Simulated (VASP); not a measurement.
# The band structure of 2H-MoS₂ bilayer, by element

2H-MoS₂ bilayer; a = 3.151 Å in the plane. A PBE calculation by VASP (a plane-wave cutoff of 350 eV and 12 × 12 × 1 k-points). The size of the dots shows how much of each state lies on each element, as shares of the weight projected on atoms.

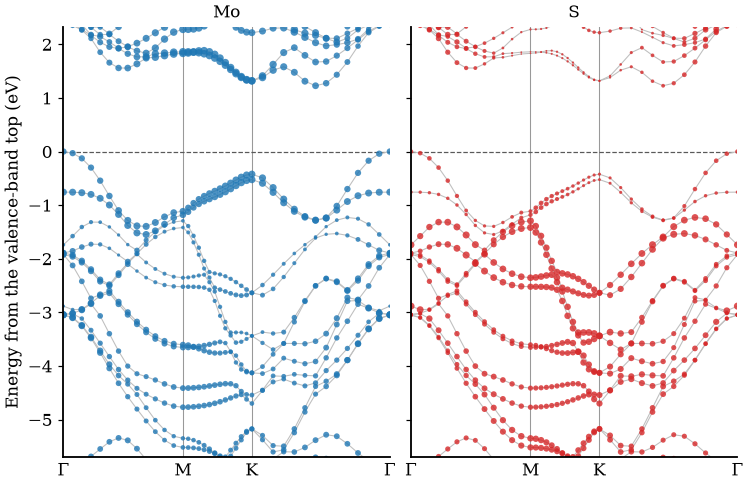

At the valence-band top, at Γ, 67 % of the weight lies on Mo and 33 % on S. At the conduction-band bottom, between K and Γ (about 46 % of the way from K), 76 % of the weight lies on Mo and 24 % on S. Along this path the valence-band top lies at Γ and the conduction-band bottom between K and Γ (about 46 % of the way from K). The gap between them is 1.23 eV and indirect; the smallest vertical gap is 1.74 eV, at K. Gaps from PBE tend to fall short of measured ones, often by a third or more. The run leaves out spin–orbit coupling, which splits some of these bands by up to a few tenths of an eV.

The run (VASP, SCF and bands, PBE+D3(BJ), MoS2, 6 atoms, k-mesh 12×12×1, cutoff 350 eV) took 21 s on 4 MPI ranks of Intel Xeon 6975P-C (Granite Rapids), shared host.
